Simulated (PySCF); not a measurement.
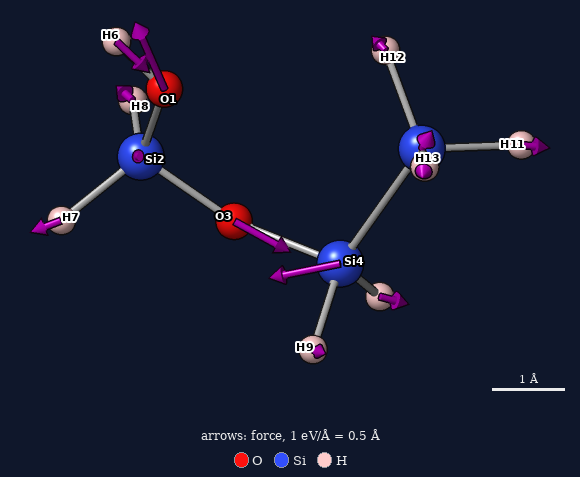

Starting geometry of Si3H8O2 with the computed forces as purple arrows. A ball-and-stick model, seen at a tilt.

The start comes from GFN2-xTB. Its atoms were then displaced at random by about 0.01 Å.

Theory: PBE0-D3(BJ)/def2-SVP geometry optimisation, gas phase (PySCF 2.14.0, density-fitted response routines). 

**Is this structure relaxed? If not, where do the atoms go?**

It isn't relaxed: the largest force vector, on an O atom, is 2.64 eV/Å. The final displacements have little in common with the starting forces (cosine between the two patterns 0.02). Over 15 geometry steps the energy falls by 11.0 kcal/mol. The largest move after the best rigid fit is that of an H atom, 0.94 Å. By element the largest moves are H 0.94 Å, O 0.34 Å, Si 0.21 Å. Some distances before and after: Si–Si 2.272 → 2.350 Å, O–Si 1.595 → 1.643 Å, H–Si 1.455 → 1.500 Å, O–Si 1.623 → 1.664 Å. Among the angles between lasting bonds that change: Si–O–Si 151.5° → 139.9°, O–Si–H 99.7° → 107.8°, Si–Si–H 117.9° → 110.0°. Among other motions, groups turn about Si–Si by about 40°. Cost: 89 s on 1 thread of Arm Neoverse V1, with other jobs on the host.
